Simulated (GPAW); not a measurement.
# 1T-TaSe2 monolayer: dipole along the normal against field, fitted and tested on a withheld row

System: 1T-TaSe2 monolayer, 2 Se and 1 Ta in the cell. Cell as run: a = 3.504, b = 3.504, c = 19.305 Å, angles 90.0, 90.0, 120.0°, 3 atoms. From the study “Screening of a field by 1T-TaSe2 monolayer”.

Method: GPAW, PAW setups; layer in a repeated cell with vacuum, relaxation of atoms and in-plane cell; induced dipole against applied field (GPAW 26.7.0). Settings shared by all rows: cutoff 400 eV. The cell holds an odd number of electrons, so without spin polarisation it must come out metallic and without a moment, whatever its true state. The layer's cell and atoms come from the relaxation; spin-orbit coupling and temperature are left out.

The table, with one value held back:

| field (V/Å) | dipole along the normal (e·Å) |
| --- | --- |
| -0.2 | -0.0643 |
| -0.1 | ? |
| -0.05 | -0.0161 |
| 0 | -0.0005 |
| 0.05 | 0.0161 |
| 0.1 | 0.0322 |
| 0.2 | 0.0643 |
| 0.3 | 0.0965 |

Choose a law, fit it, and give the withheld dipole along the normal (field = -0.1 V/Å).

**Law.** In a weak field the induced dipole is proportional to the field, so the points should lie on a straight line whose intercept is the permanent dipole. In symbols, p = c0 + c1 F, with dipole along the normal in e·Å.

**Fit.** Least squares on 7 rows: the means are 0.0571429 for F and 0.0183143 for the value; the sums about the means are Sxx = 0.162143 and Sxy = 0.0521743. So c1 = Sxy/Sxx = 0.32178 and c0 = 0.0183143 − c1 × 0.0571429 = -7.3128e-5.

| field (V/Å) | computed | fit | computed − fit |
| --- | --- | --- | --- |
| -0.2 | -0.0643 | -0.06443 | 0.00013 |
| -0.05 | -0.0161 | -0.01616 | 0.00006 |
| 0 | -0.0005 | -0.00007 | -0.00043 |
| 0.05 | 0.0161 | 0.01602 | 0.00008 |
| 0.1 | 0.0322 | 0.03210 | 0.00010 |
| 0.2 | 0.0643 | 0.06428 | 0.00002 |
| 0.3 | 0.0965 | 0.09646 | 0.00004 |

The slope, 0.322 e Å²/V, is the response of the cell; times 14.40 eV Å it is a polarisability volume α of 4.63 Å³. Over the cell's area of 10.63 Å², 4πα/A = 5.48 Å, which in a slab model is d (1 − 1/ε).

**Prediction.** At field = -0.1 V/Å the law predicts -0.03225 e·Å. The computed value is -0.0322 e·Å, within one unit of its last digit of the prediction. The row lies between fitted rows, so this is an interpolation. The miss is of the size of the rounding of the printed values.

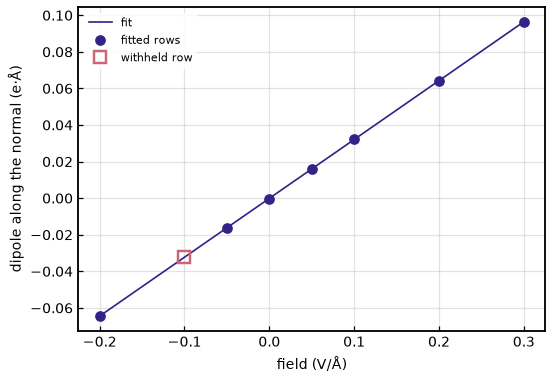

The rows, the fitted law and the withheld row.

Wall times in the study that this comes from, which may hold more runs than are used here (GPAW, whole script, PBE, TaSe2, 3 atoms, k-mesh 9×9, cutoff 400 eV): 8 runs, 19 to 79 s each, on 1 thread of Arm Neoverse V2, shared host.

[Hosts, paths, dates, database ids (printed as entryN), source tags and the programs' standing remarks are cut or masked in the printed files.]
